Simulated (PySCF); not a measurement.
```xyz
19

C     0.6662    2.5503    0.0859
C     0.1355    1.3597    0.2883
C     0.4773    0.1115   -0.4564
C    -0.7315   -0.3596   -1.3040
C    -1.9858   -0.6634   -0.4499
Al   -1.0398   -1.4793    1.1073
C     0.7975   -0.9534    0.5873
C     2.0504   -1.2498    0.9172
H     0.3838    3.4118    0.6673
H     1.4093    2.7154   -0.6773
H    -0.6077    1.2124    1.0736
H     1.3258    0.2975   -1.1225
H    -0.9431    0.3978   -2.0640
H    -0.4234   -1.2735   -1.8219
H    -2.6772   -1.2741   -1.0411
H    -2.5240    0.2722   -0.2480
H    -1.5059   -2.3044    2.3235
H     2.2752   -1.9939    1.6663
H     2.9075   -0.7679    0.4609
```

Geometry: GFN2-xTB.

Level of theory: PySCF, PBE0/pcSseg-1, SCF density, gas phase, non-relativistic.

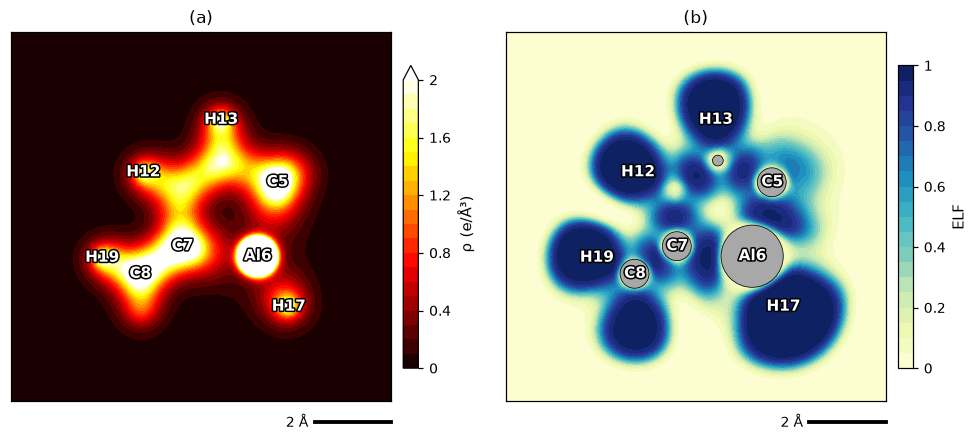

C7H11Al. (a) total electron density; (b) ELF on the plane of atoms C7, Al6 and H17. Grey discs cover the atomic cores in the ELF map.

### Interpret the plot.

The plane passes through C, Al and H nuclei. C–C (1.33 Å): ρ at the midpoint is about 2.3 e/Å³; the ELF peaks at about 0.95 between the atoms; a multiple bond. C–Al (1.98 Å): ρ at the midpoint is about 0.68 e/Å³; the ELF peaks at about 0.95 between the atoms (a polar covalent bond). C–H (1.08 Å): ρ at the midpoint is about 2 e/Å³; the ELF climbs to about 1 towards the hydrogen, as it does in any bond to H: a covalent bond by its length. Al–H (1.54 Å): ρ at the midpoint is about 0.59 e/Å³; the ELF climbs to about 1 towards the hydrogen.

Cost: the PBE0/pcSseg-1 NMR shielding run behind this (19 atoms in its input) needed 79 s of wall time on one thread of Arm Neoverse N1, with a peak memory of 0.83 GiB. The host was shared with other jobs.
